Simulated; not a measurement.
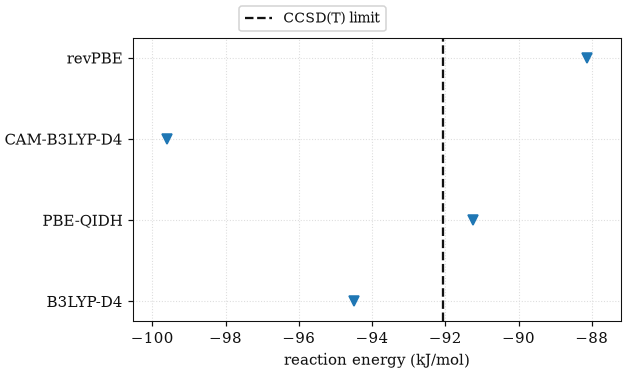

Electronic reaction energy of C₂H₉NSSi (NCC([SiH3])S) + BNH₄O (NBO) → BSiNH₆O (NBO[SiH3]) + C₂H₇NS (NCCS) (SMILES in brackets) at several levels (functionals in def2-TZVPP unless a basis is named), isolated molecules at PBE0-D4 triple-zeta geometries, minima by their frequencies, no zero-point or thermal terms. The line is frozen-core CCSD(T) at the basis limit (MP2 extrapolated from triple and quadruple zeta, plus CCSD(T) less MP2 in a smaller set). PBE-QIDH holds a correlation term that converges slowly with the basis, so part of the distance to the limit is basis error. No dispersion term is added to revPBE and PBE-QIDH.

What do zero-point energy and temperature add?

Answer. Zero-point change 1.3 kJ/mol; at 298.15 K and 1 bar the CCSD(T) limit plus thermal terms gives an enthalpy of reaction of −90.6 and a free energy of −95.1 kJ/mol (harmonic PBE0-D4 modes, ideal gas).

Give the values.

Answer.
| level | kJ/mol | less CCSD(T) limit |
| --- | --- | --- |
| revPBE | −88.1 | 3.9 |
| CAM-B3LYP-D4 | −99.6 | −7.5 |
| PBE-QIDH | −91.2 | 0.8 |
| B3LYP-D4 | −94.5 | −2.4 |
| CCSD(T) limit | −92.1 | 0.0 |

Caveats: one conformer of each flexible molecule.
